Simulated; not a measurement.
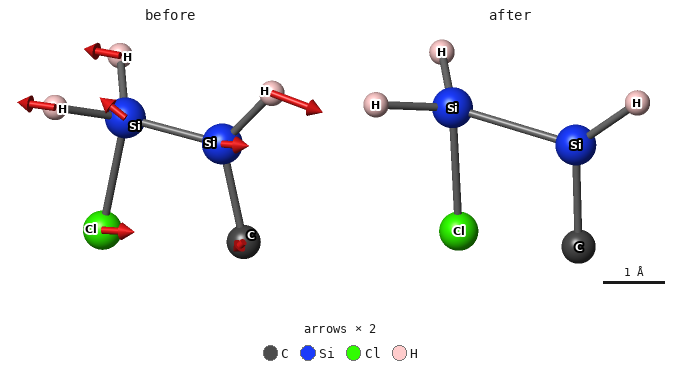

The structure of CH3ClSi2 before (left) and after (right) a relaxation, at one scale. The red arrows give the displacements, magnified 2 times.

Style: ball-and-stick. Shown at a tilt.

It is one of the separated reactants of a reaction.

Computed with RKS PBE-D4/def2-SVP. (force threshold 0.03 eV/Å; at most 250 steps)

### Summarise the run.

The largest move after the best rigid fit is that of an H atom, 0.48 Å. By element the largest moves are H 0.48 Å, Cl 0.30 Å, Si 0.27 Å, C 0.14 Å. Some distances before and after: Si–Si 1.790 → 2.284 Å, C–Cl 2.616 → 2.213 Å, C–Si 1.732 → 1.818 Å, H–Si 1.420 → 1.498 Å. Bond angles that change, for instance: Si–Si–Cl 97.4° → 81.2°, C–Si–Si 107.1° → 97.4°, Si–Si–H 126.1° → 133.5°. After 7 geometry steps the energy has fallen by 74.2 kcal/mol. Largest force component: 14 eV/Å at the start, 0.018 eV/Å at the end. The run took 12 s on 2 threads of Arm Neoverse V2, with other jobs on the host.
